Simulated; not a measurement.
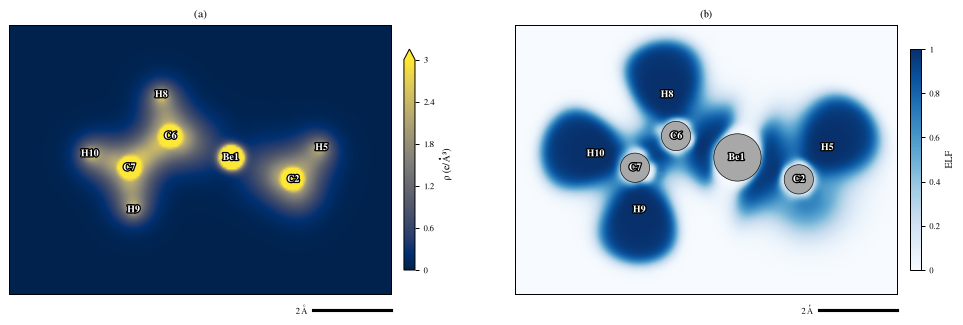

Figure 1: C$_{3}$H$_{6}$Be. (a) electron density; (b) ELF on the plane of atoms Be1, C6 and H8. Grey discs cover the atomic cores in the ELF map.

Geometry: PBE0-D4/def2-TZVP.

Computed with RKS PBE0-D4/def2-TZVP.

```xyz
10

Be   -0.0891   -0.3333    0.3861
C    -0.0867   -0.3115    2.0646
H    -0.7415    0.4689    2.4673
H     0.9135   -0.1321    2.4735
H    -0.4341   -1.2626    2.4832
C    -0.0895   -0.3432   -1.2902
C     0.2003    0.7349   -2.0261
H    -0.3303   -1.2410   -1.8640
H     0.4570    1.6935   -1.5795
H     0.2004    0.7263   -3.1148
```

Interpret the plot.

Answer.
- The plane passes through Be, C and H nuclei.
- C–C (1.34 Å): the density is about 2.3 e/Å³ at the midpoint; the ELF peaks at about 0.95 between the atoms (a multiple bond).
- C–Be (1.68 Å): the density is about 1 e/Å³ at the midpoint; the ELF peaks at about 1 between the atoms (a shared but strongly polarised pair).
- C–H (1.09 Å): ρ at the midpoint is about 2 e/Å³; the ELF climbs to about 1 towards the hydrogen, as it does in any bond to H; a covalent bond by its length.

Run time: the PBE0-D4/def2-TZVP single point behind this (10 atoms in its input) took 4.6 s on 4 threads of Intel Xeon at 2.5 GHz. Launch command: `dft run in.yaml --threads 4 --pin off --events-out ev --progress --plain --max-ram 3916MiB`. The host was shared with other jobs. The program was a development build.
